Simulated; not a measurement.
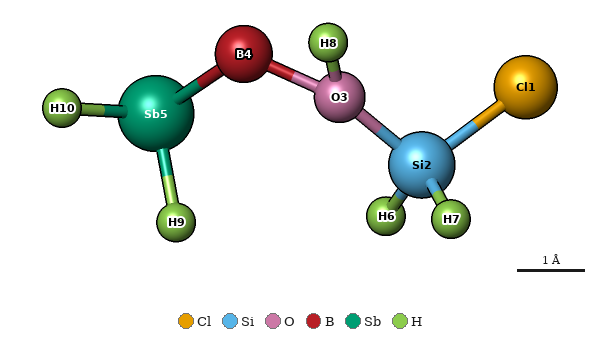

Fig. 1: The starting structure (ball-and-stick view, seen at a tilt; atoms are numbered from 1 in the order of the input). Sticks mark near contacts.

# Molecular dynamics of BSiSbH5ClO (part 1 of 4)

- system: BSiSbH5ClO
- method: RHF/def2-SVP

It belongs to a series of runs on one base structure; here: dynamics from the highest image of the converged band. Figures and captions count atoms from 1; the log counts them from 0 in places.

Log:
```
Engine: dft, x86_64-unknown-linux-gnu
Functional definition: HF
  exchange = exact_x
  correlation = 0
1292 factors; integrals over basis functions are off by at most 6.4e-4 eV
mean field evaluation 1: about -29650.7213 eV, gradient 2.8e1 eV
mean field evaluation 2: about -29650.8201 eV, gradient 2.8e1 eV
mean field evaluation 4: about -29653.2559 eV, gradient 3.9e0 eV
mean field evaluation 8: about -29653.3599 eV, gradient 1.1e-1 eV
mean field -29653.36008653 eV, -1089.7408834106 hartree, gradient 4.5e-5 eV, S^2 0.000000; 0 other end points of the search recorded, 0 dependent functions left out
the calculation of the forces begins
reference -29653.36008653 eV, -1089.7408834106 hartree; 36, 36 occupied and 79, 79 virtual orbitals, 1292 factors
md step     0: t =     0.00 fs  T =   100.0 K  F+E_penalty+E_count = -29653.36008653 eV  E_kin = 0.103408 eV  conserved = -29653.25667853 eV  (41 SCF iters)
these checks for a lower state are left out or cut short: starts, cluster_reference, orbital_swaps, neighbouring_geometries, increment
1292 factors; integrals over basis functions are off by at most 6.3e-4 eV
mean field evaluation 16: about -29653.3587 eV, gradient 1.3e-3 eV
mean field -29653.35873204 eV, -1089.7408336341 hartree, gradient 2.7e-5 eV, S^2 0.000000; 0 other end points of the search recorded, 0 dependent functions left out
the calculation of the forces begins
reference -29653.35873204 eV, -1089.7408336341 hartree; 36, 36 occupied and 79, 79 virtual orbitals, 1292 factors
md step     1: t =     0.50 fs  T =    98.7 K  F+E_penalty+E_count = -29653.35873204 eV  E_kin = 0.102078 eV  conserved = -29653.25665449 eV  (45 SCF iters)
[... from here on the SCF iterations and repeated set-up lines of each step are left out, up to the last step ...]
md step     2: t =     1.00 fs  T =    95.1 K  F+E_penalty+E_count = -29653.35493663 eV  E_kin = 0.098328 eV  conserved = -29653.25660865 eV  (45 SCF iters)
md step     3: t =     1.50 fs  T =    89.8 K  F+E_penalty+E_count = -29653.34939233 eV  E_kin = 0.092841 eV  conserved = -29653.25655098 eV  (45 SCF iters)
md step     4: t =     2.00 fs  T =    83.6 K  F+E_penalty+E_count = -29653.34298823 eV  E_kin = 0.086496 eV  conserved = -29653.25649193 eV  (44 SCF iters)
md step     5: t =     2.50 fs  T =    77.6 K  F+E_penalty+E_count = -29653.33664599 eV  E_kin = 0.080206 eV  conserved = -29653.25644027 eV  (33 SCF iters)
md step     6: t =     3.00 fs  T =    72.3 K  F+E_penalty+E_count = -29653.33117896 eV  E_kin = 0.074777 eV  conserved = -29653.25640209 eV  (33 SCF iters)
md step     7: t =     3.50 fs  T =    68.5 K  F+E_penalty+E_count = -29653.32719266 eV  E_kin = 0.070812 eV  conserved = -29653.25638021 eV  (33 SCF iters)
md step     8: t =     4.00 fs  T =    66.4 K  F+E_penalty+E_count = -29653.32503749 eV  E_kin = 0.068664 eV  conserved = -29653.25637394 eV  (33 SCF iters)
md step     9: t =     4.50 fs  T =    66.2 K  F+E_penalty+E_count = -29653.32481855 eV  E_kin = 0.068440 eV  conserved = -29653.25637896 eV  (33 SCF iters)
md step    10: t =     5.00 fs  T =    67.8 K  F+E_penalty+E_count = -29653.32646439 eV  E_kin = 0.070077 eV  conserved = -29653.25638743 eV  (34 SCF iters)
md step    11: t =     5.50 fs  T =    71.0 K  F+E_penalty+E_count = -29653.32985312 eV  E_kin = 0.073465 eV  conserved = -29653.25638793 eV  (33 SCF iters)
md step    12: t =     6.00 fs  T =    76.0 K  F+E_penalty+E_count = -29653.33499349 eV  E_kin = 0.078627 eV  conserved = -29653.25636628 eV  (33 SCF iters)
md step    13: t =     6.50 fs  T =    83.1 K  F+E_penalty+E_count = -29653.34225404 eV  E_kin = 0.085949 eV  conserved = -29653.25630503 eV  (41 SCF iters)
md step    14: t =     7.00 fs  T =    93.3 K  F+E_penalty+E_count = -29653.35263977 eV  E_kin = 0.096456 eV  conserved = -29653.25618362 eV  (41 SCF iters)
md step    15: t =     7.50 fs  T =   108.4 K  F+E_penalty+E_count = -29653.36812095 eV  E_kin = 0.112144 eV  conserved = -29653.25597728 eV  (40 SCF iters)
md step    16: t =     8.00 fs  T =   131.9 K  F+E_penalty+E_count = -29653.39203585 eV  E_kin = 0.136382 eV  conserved = -29653.25565354 eV  (40 SCF iters)
md step    17: t =     8.50 fs  T =   168.7 K  F+E_penalty+E_count = -29653.42961173 eV  E_kin = 0.174441 eV  conserved = -29653.25517072 eV  (40 SCF iters)
md step    18: t =     9.00 fs  T =   226.4 K  F+E_penalty+E_count = -29653.48863798 eV  E_kin = 0.234155 eV  conserved = -29653.25448302 eV  (40 SCF iters)
md step    19: t =     9.50 fs  T =   315.9 K  F+E_penalty+E_count = -29653.58022865 eV  E_kin = 0.326662 eV  conserved = -29653.25356616 eV  (38 SCF iters)
md step    20: t =    10.00 fs  T =   451.4 K  F+E_penalty+E_count = -29653.71931096 eV  E_kin = 0.466829 eV  conserved = -29653.25248231 eV  (38 SCF iters)
md step    21: t =    10.50 fs  T =   650.3 K  F+E_penalty+E_count = -29653.92391246 eV  E_kin = 0.672426 eV  conserved = -29653.25148598 eV  (40 SCF iters)
md step    22: t =    11.00 fs  T =   929.0 K  F+E_penalty+E_count = -29654.21178164 eV  E_kin = 0.960704 eV  conserved = -29653.25107753 eV  (37 SCF iters)
md step    23: t =    11.50 fs  T =  1297.5 K  F+E_penalty+E_count = -29654.59353370 eV  E_kin = 1.341705 eV  conserved = -29653.25182916 eV  (36 SCF iters)
md step    24: t =    12.00 fs  T =  1750.9 K  F+E_penalty+E_count = -29655.06449135 eV  E_kin = 1.810541 eV  conserved = -29653.25394989 eV  (35 SCF iters)
md step    25: t =    12.50 fs  T =  2266.5 K  F+E_penalty+E_count = -29655.60075406 eV  E_kin = 2.343716 eV  conserved = -29653.25703829 eV  (35 SCF iters)
md step    26: t =    13.00 fs  T =  2807.0 K  F+E_penalty+E_count = -29656.16313927 eV  E_kin = 2.902695 eV  conserved = -29653.26044422 eV  (35 SCF iters)
md step    27: t =    13.50 fs  T =  3328.4 K  F+E_penalty+E_count = -29656.70555725 eV  E_kin = 3.441794 eV  conserved = -29653.26376279 eV  (34 SCF iters)
md step    28: t =    14.00 fs  T =  3786.3 K  F+E_penalty+E_count = -29657.18207197 eV  E_kin = 3.915388 eV  conserved = -29653.26668411 eV  (34 SCF iters)
md step    29: t =    14.50 fs  T =  4143.2 K  F+E_penalty+E_count = -29657.55301561 eV  E_kin = 4.284369 eV  conserved = -29653.26864663 eV  (34 SCF iters)
md step    30: t =    15.00 fs  T =  4374.3 K  F+E_penalty+E_count = -29657.79256284 eV  E_kin = 4.523349 eV  conserved = -29653.26921419 eV  (34 SCF iters)
md step    31: t =    15.50 fs  T =  4472.9 K  F+E_penalty+E_count = -29657.89383440 eV  E_kin = 4.625387 eV  conserved = -29653.26844738 eV  (34 SCF iters)
md step    32: t =    16.00 fs  T =  4449.2 K  F+E_penalty+E_count = -29657.86764007 eV  E_kin = 4.600879 eV  conserved = -29653.26676058 eV  (34 SCF iters)
md step    33: t =    16.50 fs  T =  4324.5 K  F+E_penalty+E_count = -29657.73652626 eV  E_kin = 4.471830 eV  conserved = -29653.26469590 eV  (34 SCF iters)
md step    34: t =    17.00 fs  T =  4124.2 K  F+E_penalty+E_count = -29657.52745078 eV  E_kin = 4.264742 eV  conserved = -29653.26270890 eV  (34 SCF iters)
md step    35: t =    17.50 fs  T =  3872.8 K  F+E_penalty+E_count = -29657.26585338 eV  E_kin = 4.004798 eV  conserved = -29653.26105568 eV  (34 SCF iters)
md step    36: t =    18.00 fs  T =  3590.3 K  F+E_penalty+E_count = -29656.97242666 eV  E_kin = 3.712617 eV  conserved = -29653.25980961 eV  (35 SCF iters)
md step    37: t =    18.50 fs  T =  3291.2 K  F+E_penalty+E_count = -29656.66229490 eV  E_kin = 3.403360 eV  conserved = -29653.25893537 eV  (35 SCF iters)
md step    38: t =    19.00 fs  T =  2985.5 K  F+E_penalty+E_count = -29656.34562691 eV  E_kin = 3.087275 eV  conserved = -29653.25835210 eV  (35 SCF iters)
md step    39: t =    19.50 fs  T =  2679.6 K  F+E_penalty+E_count = -29656.02885663 eV  E_kin = 2.770890 eV  conserved = -29653.25796616 eV  (35 SCF iters)
md step    40: t =    20.00 fs  T =  2377.3 K  F+E_penalty+E_count = -29655.71605158 eV  E_kin = 2.458366 eV  conserved = -29653.25768590 eV  (35 SCF iters)
md step    41: t =    20.50 fs  T =  2081.8 K  F+E_penalty+E_count = -29655.41021831 eV  E_kin = 2.152787 eV  conserved = -29653.25743093 eV  (36 SCF iters)
md step    42: t =    21.00 fs  T =  1796.1 K  F+E_penalty+E_count = -29655.11444793 eV  E_kin = 1.857295 eV  conserved = -29653.25715307 eV  (36 SCF iters)
md step    43: t =    21.50 fs  T =  1524.0 K  F+E_penalty+E_count = -29654.83271658 eV  E_kin = 1.575932 eV  conserved = -29653.25678492 eV  (36 SCF iters)
md step    44: t =    22.00 fs  T =  1270.8 K  F+E_penalty+E_count = -29654.57045789 eV  E_kin = 1.314124 eV  conserved = -29653.25633363 eV  (39 SCF iters)
md step    45: t =    22.50 fs  T =  1043.1 K  F+E_penalty+E_count = -29654.33451634 eV  E_kin = 1.078688 eV  conserved = -29653.25582861 eV  (38 SCF iters)
md step    46: t =    23.00 fs  T =   848.4 K  F+E_penalty+E_count = -29654.13264607 eV  E_kin = 0.877317 eV  conserved = -29653.25532953 eV  (41 SCF iters)
md step    47: t =    23.50 fs  T =   694.0 K  F+E_penalty+E_count = -29653.97255516 eV  E_kin = 0.717644 eV  conserved = -29653.25491156 eV  (30 SCF iters)
md step    48: t =    24.00 fs  T =   586.1 K  F+E_penalty+E_count = -29653.86073800 eV  E_kin = 0.606097 eV  conserved = -29653.25464135 eV  (30 SCF iters)
md step    49: t =    24.50 fs  T =   528.9 K  F+E_penalty+E_count = -29653.80144906 eV  E_kin = 0.546897 eV  conserved = -29653.25455222 eV  (29 SCF iters)
md step    50: t =    25.00 fs  T =   523.7 K  F+E_penalty+E_count = -29653.79618286 eV  E_kin = 0.541554 eV  conserved = -29653.25462861 eV  (31 SCF iters)
md step    51: t =    25.50 fs  T =   569.7 K  F+E_penalty+E_count = -29653.84388738 eV  E_kin = 0.589080 eV  conserved = -29653.25480713 eV  (32 SCF iters)
md step    52: t =    26.00 fs  T =   664.3 K  F+E_penalty+E_count = -29653.94189532 eV  E_kin = 0.686901 eV  conserved = -29653.25499429 eV  (42 SCF iters)
md step    53: t =    26.50 fs  T =   804.8 K  F+E_penalty+E_count = -29654.08731024 eV  E_kin = 0.832214 eV  conserved = -29653.25509664 eV  (43 SCF iters)
md step    54: t =    27.00 fs  T =   989.6 K  F+E_penalty+E_count = -29654.27842091 eV  E_kin = 1.023369 eV  conserved = -29653.25505202 eV  (43 SCF iters)
md step    55: t =    27.50 fs  T =  1219.3 K  F+E_penalty+E_count = -29654.51568225 eV  E_kin = 1.260821 eV  conserved = -29653.25486096 eV  (43 SCF iters)
md step    56: t =    28.00 fs  T =  1496.2 K  F+E_penalty+E_count = -29654.80182154 eV  E_kin = 1.547205 eV  conserved = -29653.25461643 eV  (42 SCF iters)
md step    57: t =    28.50 fs  T =  1823.9 K  F+E_penalty+E_count = -29655.14062859 eV  E_kin = 1.886081 eV  conserved = -29653.25454765 eV  (42 SCF iters)
md step    58: t =    29.00 fs  T =  2203.6 K  F+E_penalty+E_count = -29655.53379280 eV  E_kin = 2.278696 eV  conserved = -29653.25509639 eV  (42 SCF iters)
md step    59: t =    29.50 fs  T =  2628.0 K  F+E_penalty+E_count = -29655.97466090 eV  E_kin = 2.717546 eV  conserved = -29653.25711505 eV  (41 SCF iters)
md step    60: t =    30.00 fs  T =  3070.0 K  F+E_penalty+E_count = -29656.43670407 eV  E_kin = 3.174677 eV  conserved = -29653.26202728 eV  (41 SCF iters)
md step    61: t =    30.50 fs  T =  3464.9 K  F+E_penalty+E_count = -29656.85471596 eV  E_kin = 3.582948 eV  conserved = -29653.27176810 eV  (42 SCF iters)
md step    62: t =    31.00 fs  T =  3690.0 K  F+E_penalty+E_count = -29657.10264918 eV  E_kin = 3.815707 eV  conserved = -29653.28694218 eV  (36 SCF iters)
md step    63: t =    31.50 fs  T =  3577.7 K  F+E_penalty+E_count = -29656.99985040 eV  E_kin = 3.699610 eV  conserved = -29653.30024066 eV  (35 SCF iters)
md step    64: t =    32.00 fs  T =  3051.3 K  F+E_penalty+E_count = -29656.44168245 eV  E_kin = 3.155288 eV  conserved = -29653.28639429 eV  (36 SCF iters)
md step    65: t =    32.50 fs  T =  2434.7 K  F+E_penalty+E_count = -29655.74603994 eV  E_kin = 2.517666 eV  conserved = -29653.22837417 eV  (59 SCF iters)
md step    66: t =    33.00 fs  T =  2444.8 K  F+E_penalty+E_count = -29655.73548037 eV  E_kin = 2.528110 eV  conserved = -29653.20737073 eV  (35 SCF iters)
md step    67: t =    33.50 fs  T =  3285.0 K  F+E_penalty+E_count = -29656.66640924 eV  E_kin = 3.396989 eV  conserved = -29653.26941976 eV  (35 SCF iters)
md step    68: t =    34.00 fs  T =  4271.8 K  F+E_penalty+E_count = -29657.72795605 eV  E_kin = 4.417414 eV  conserved = -29653.31054232 eV  (35 SCF iters)
md step    69: t =    34.50 fs  T =  4792.2 K  F+E_penalty+E_count = -29658.26014415 eV  E_kin = 4.955518 eV  conserved = -29653.30462643 eV  (36 SCF iters)
md step    70: t =    35.00 fs  T =  4784.6 K  F+E_penalty+E_count = -29658.23256360 eV  E_kin = 4.947620 eV  conserved = -29653.28494339 eV  (34 SCF iters)
md step    71: t =    35.50 fs  T =  4442.5 K  F+E_penalty+E_count = -29657.86347491 eV  E_kin = 4.593882 eV  conserved = -29653.26959294 eV  (36 SCF iters)
md step    72: t =    36.00 fs  T =  3952.0 K  F+E_penalty+E_count = -29657.34753659 eV  E_kin = 4.086699 eV  conserved = -29653.26083736 eV  (36 SCF iters)
md step    73: t =    36.50 fs  T =  3427.6 K  F+E_penalty+E_count = -29656.80089213 eV  E_kin = 3.544408 eV  conserved = -29653.25648427 eV  (35 SCF iters)
md step    74: t =    37.00 fs  T =  2927.7 K  F+E_penalty+E_count = -29656.28197245 eV  E_kin = 3.027461 eV  conserved = -29653.25451137 eV  (35 SCF iters)
md step    75: t =    37.50 fs  T =  2478.7 K  F+E_penalty+E_count = -29655.81694058 eV  E_kin = 2.563215 eV  conserved = -29653.25372575 eV  (36 SCF iters)
md step    76: t =    38.00 fs  T =  2090.9 K  F+E_penalty+E_count = -29655.41567000 eV  E_kin = 2.162152 eV  conserved = -29653.25351758 eV  (35 SCF iters)
md step    77: t =    38.50 fs  T =  1766.3 K  F+E_penalty+E_count = -29655.08011037 eV  E_kin = 1.826518 eV  conserved = -29653.25359233 eV  (36 SCF iters)
md step    78: t =    39.00 fs  T =  1503.3 K  F+E_penalty+E_count = -29654.80835845 eV  E_kin = 1.554548 eV  conserved = -29653.25381000 eV  (36 SCF iters)
md step    79: t =    39.50 fs  T =  1298.2 K  F+E_penalty+E_count = -29654.59657066 eV  E_kin = 1.342462 eV  conserved = -29653.25410841 eV  (36 SCF iters)
md step    80: t =    40.00 fs  T =  1146.3 K  F+E_penalty+E_count = -29654.43980102 eV  E_kin = 1.185337 eV  conserved = -29653.25446446 eV  (36 SCF iters)
md step    81: t =    40.50 fs  T =  1041.9 K  F+E_penalty+E_count = -29654.33230452 eV  E_kin = 1.077430 eV  conserved = -29653.25487444 eV  (36 SCF iters)
md step    82: t =    41.00 fs  T =   978.9 K  F+E_penalty+E_count = -29654.26758281 eV  E_kin = 1.012239 eV  conserved = -29653.25534340 eV  (36 SCF iters)
md step    83: t =    41.50 fs  T =   950.1 K  F+E_penalty+E_count = -29654.23832902 eV  E_kin = 0.982452 eV  conserved = -29653.25587735 eV  (36 SCF iters)
md step    84: t =    42.00 fs  T =   947.6 K  F+E_penalty+E_count = -29654.23637577 eV  E_kin = 0.979898 eV  conserved = -29653.25647734 eV  (36 SCF iters)
md step    85: t =    42.50 fs  T =   962.8 K  F+E_penalty+E_count = -29654.25273324 eV  E_kin = 0.995600 eV  conserved = -29653.25713292 eV  (36 SCF iters)
md step    86: t =    43.00 fs  T =   986.4 K  F+E_penalty+E_count = -29654.27781755 eV  E_kin = 1.020004 eV  conserved = -29653.25781374 eV  (35 SCF iters)
md step    87: t =    43.50 fs  T =  1009.1 K  F+E_penalty+E_count = -29654.30199275 eV  E_kin = 1.043534 eV  conserved = -29653.25845912 eV  (36 SCF iters)
md step    88: t =    44.00 fs  T =  1022.7 K  F+E_penalty+E_count = -29654.31656396 eV  E_kin = 1.057593 eV  conserved = -29653.25897104 eV  (35 SCF iters)
md step    89: t =    44.50 fs  T =  1021.3 K  F+E_penalty+E_count = -29654.31531417 eV  E_kin = 1.056100 eV  conserved = -29653.25921397 eV  (35 SCF iters)
md step    90: t =    45.00 fs  T =  1003.3 K  F+E_penalty+E_count = -29654.29654341 eV  E_kin = 1.037509 eV  conserved = -29653.25903455 eV  (35 SCF iters)
md step    91: t =    45.50 fs  T =   973.8 K  F+E_penalty+E_count = -29654.26528407 eV  E_kin = 1.006975 eV  conserved = -29653.25830865 eV  (35 SCF iters)
md step    92: t =    46.00 fs  T =   945.7 K  F+E_penalty+E_count = -29654.23497168 eV  E_kin = 0.977959 eV  conserved = -29653.25701265 eV  (34 SCF iters)
md step    93: t =    46.50 fs  T =   940.2 K  F+E_penalty+E_count = -29654.22752230 eV  E_kin = 0.972228 eV  conserved = -29653.25529402 eV  (34 SCF iters)
md step    94: t =    47.00 fs  T =   983.8 K  F+E_penalty+E_count = -29654.27084438 eV  E_kin = 1.017356 eV  conserved = -29653.25348876 eV  (35 SCF iters)
md step    95: t =    47.50 fs  T =  1104.0 K  F+E_penalty+E_count = -29654.39362532 eV  E_kin = 1.141585 eV  conserved = -29653.25204042 eV  (35 SCF iters)
md step    96: t =    48.00 fs  T =  1322.3 K  F+E_penalty+E_count = -29654.61865296 eV  E_kin = 1.367319 eV  conserved = -29653.25133445 eV  (34 SCF iters)
md step    97: t =    48.50 fs  T =  1649.4 K  F+E_penalty+E_count = -29654.95711284 eV  E_kin = 1.705571 eV  conserved = -29653.25154213 eV  (34 SCF iters)
md step    98: t =    49.00 fs  T =  2082.5 K  F+E_penalty+E_count = -29655.40611094 eV  E_kin = 2.153515 eV  conserved = -29653.25259578 eV  (34 SCF iters)
md step    99: t =    49.50 fs  T =  2606.6 K  F+E_penalty+E_count = -29655.94976626 eV  E_kin = 2.695411 eV  conserved = -29653.25435552 eV  (56 SCF iters)
md step   100: t =    50.00 fs  T =  3195.7 K  F+E_penalty+E_count = -29656.56153499 eV  E_kin = 3.304608 eV  conserved = -29653.25692712 eV  (34 SCF iters)
md step   101: t =    50.50 fs  T =  3812.4 K  F+E_penalty+E_count = -29657.20333374 eV  E_kin = 3.942287 eV  conserved = -29653.26104688 eV  (33 SCF iters)
md step   102: t =    51.00 fs  T =  4397.9 K  F+E_penalty+E_count = -29657.81621915 eV  E_kin = 4.547779 eV  conserved = -29653.26844055 eV  (32 SCF iters)
md step   103: t =    51.50 fs  T =  4851.8 K  F+E_penalty+E_count = -29658.29876797 eV  E_kin = 5.017175 eV  conserved = -29653.28159347 eV  (33 SCF iters)
md step   104: t =    52.00 fs  T =  5009.0 K  F+E_penalty+E_count = -29658.48039034 eV  E_kin = 5.179685 eV  conserved = -29653.30070565 eV  (32 SCF iters)
md step   105: t =    52.50 fs  T =  4667.6 K  F+E_penalty+E_count = -29658.14052517 eV  E_kin = 4.826638 eV  conserved = -29653.31388723 eV  (33 SCF iters)
md step   106: t =    53.00 fs  T =  3791.9 K  F+E_penalty+E_count = -29657.20935179 eV  E_kin = 3.921102 eV  conserved = -29653.28824974 eV  (34 SCF iters)
md step   107: t =    53.50 fs  T =  2874.0 K  F+E_penalty+E_count = -29656.19284598 eV  E_kin = 2.971961 eV  conserved = -29653.22088544 eV  (35 SCF iters)
md step   108: t =    54.00 fs  T =  2723.7 K  F+E_penalty+E_count = -29656.03414714 eV  E_kin = 2.816513 eV  conserved = -29653.21763409 eV  (35 SCF iters)
md step   109: t =    54.50 fs  T =  3377.9 K  F+E_penalty+E_count = -29656.77614052 eV  E_kin = 3.493068 eV  conserved = -29653.28307260 eV  (34 SCF iters)
md step   110: t =    55.00 fs  T =  4059.9 K  F+E_penalty+E_count = -29657.50842008 eV  E_kin = 4.198219 eV  conserved = -29653.31020081 eV  (34 SCF iters)
md step   111: t =    55.50 fs  T =  4265.0 K  F+E_penalty+E_count = -29657.70809625 eV  E_kin = 4.410359 eV  conserved = -29653.29773720 eV  (33 SCF iters)
md step   112: t =    56.00 fs  T =  4019.1 K  F+E_penalty+E_count = -29657.43440614 eV  E_kin = 4.156093 eV  conserved = -29653.27831294 eV  (34 SCF iters)
md step   113: t =    56.50 fs  T =  3526.6 K  F+E_penalty+E_count = -29656.91145281 eV  E_kin = 3.646779 eV  conserved = -29653.26467423 eV  (34 SCF iters)
md step   114: t =    57.00 fs  T =  2958.0 K  F+E_penalty+E_count = -29656.31597284 eV  E_kin = 3.058785 eV  conserved = -29653.25718758 eV  (34 SCF iters)
```

Cost: the run behind this (10 atoms in its input) took 4.3 min of wall time on 2 threads of Intel Xeon 6975P-C (Granite Rapids), with a peak memory of 0.29 GiB. The command was `dft run input.yaml --threads 2 --pin off --max-ram 3072MiB --backend cpu --events-out ev --progress --plain --runs-dir out`. The host was shared, and the program was a development build.
